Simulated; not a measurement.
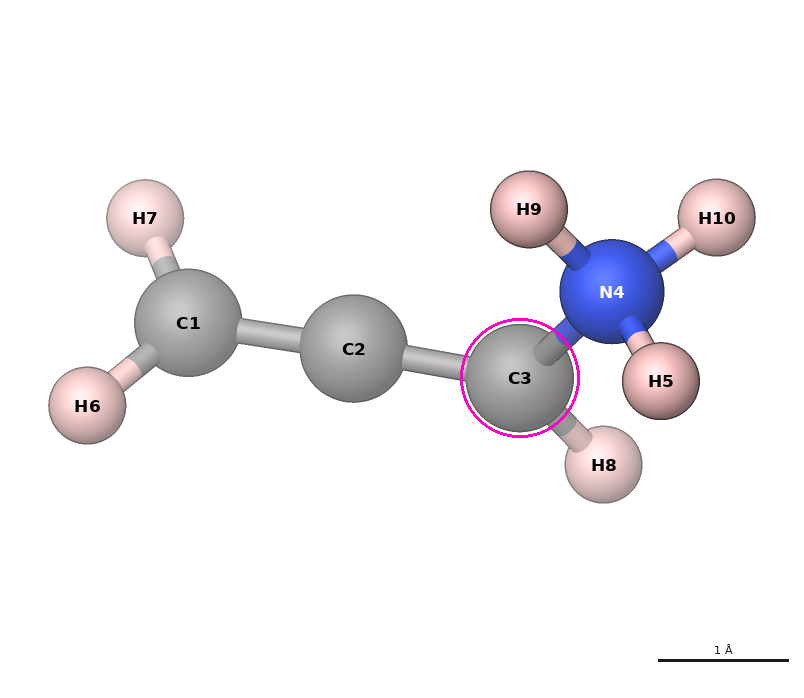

Orthographic view. Depth is shown by fading: the farther an atom, the more it takes the colour of the background. Charge +1, singlet. The geometry was computed by an optimisation with PBE-D4/def2-SVP. No frequency run is at hand to confirm it as a minimum.

> Which atoms are bonded to the circled atom?

The circled atom is C3; it is bonded to C2, N4, H8.

> Of C3 and N4, which is nearer the viewer?

N4; the bond to C3 points away from the viewer, so it looks shorter than its 1.49 Å.

> Which atom is farthest from the viewer?

H7, 1.4 Å behind the mean position.

> What is the shortest path along bonds from the circled atom to H6?

C3–C2–C1–H6, 3 bonds; through space the two are 3.33 Å apart.

Run time: the calculation behind this (10 atoms in its input) took 7.5 s of wall time on 2 threads of AMD EPYC 9R45. The host was shared, and the program was a development build.
